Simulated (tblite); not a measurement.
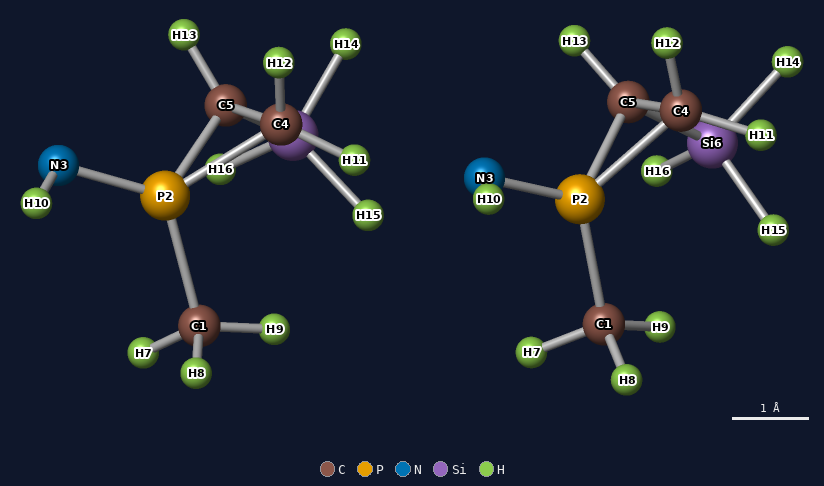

Two geometries of C3H10NPSi, drawn at one scale. One is the start of a relaxation, the other its converged end. The picture is a ball-and-stick view, seen from a free direction.

Theory: GFN2-xTB geometry optimisation, gas phase (tblite). 

**Which geometry has the lower energy?**

The left one is the relaxed one. The energy falls by 12.5 kcal/mol in 102 geometry steps. H10 moves most after the best rigid fit: 0.71 Å. By element the largest moves are H 0.71 Å, N 0.39 Å, C 0.25 Å, Si 0.20 Å, P 0.07 Å. Among the contacts that change: C1–P2 1.804 → 1.844 Å, C4–C5 1.531 → 1.564 Å, N3–H10 1.043 → 1.012 Å, C1–H7 1.120 → 1.090 Å. Bond angles that change, for instance: C1–P2–C4 121.3° → 108.4°, N3–P2–C4 113.9° → 125.3°, P2–C5–Si6 117.3° → 125.7°. Among other motions, torsion angles change about P2–N3 by about 25°.

Cost: the GFN2-xTB geometry optimisation behind this (16 atoms in its input) took 0.64 s of wall time on one thread of Arm Neoverse V1, with a peak memory of 0.24 GiB. The host was shared with other jobs, which can slow a run.
